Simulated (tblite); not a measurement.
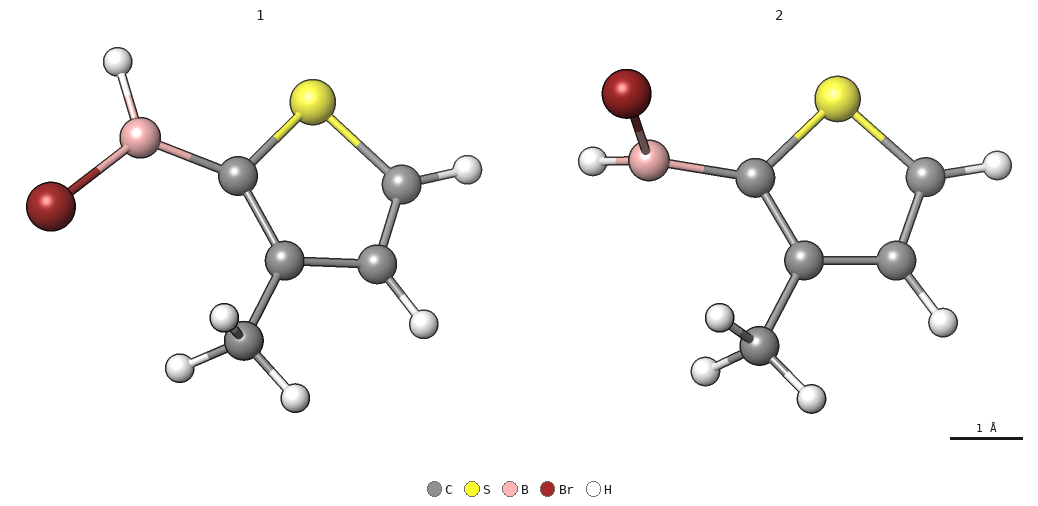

Two geometries of C5H6BBrS, drawn at one scale. One is the start of a relaxation, the other its converged end. The picture is a ball-and-stick view, seen at a tilt.

Theory: tblite, GFN2-xTB geometry optimisation, gas phase. 

Question: Which one is relaxed?

Answer: Structure 1 is the relaxed one. The atom that moves furthest after the best rigid fit is the Br atom (1.96 Å). By element the largest moves are Br 1.96 Å, H 1.58 Å, B 0.36 Å, C 0.24 Å, S 0.20 Å. Near-neighbour distances that change, for instance: B–Br 2.002 → 1.874 Å, B–C 1.573 → 1.515 Å, C–S 1.657 → 1.705 Å, C–C 1.367 → 1.409 Å. Bond angles that change, for instance: S–C–B 129.6° → 117.0°, C–C–B 125.1° → 133.3°, S–C–H 126.8° → 119.8°. Among other motions, torsion angles change about B–C by about 90°. The energy falls by 22.4 kcal/mol in 104 geometry steps. The run took 0.54 s on 1 thread of AMD EPYC 9B45, on a shared host.
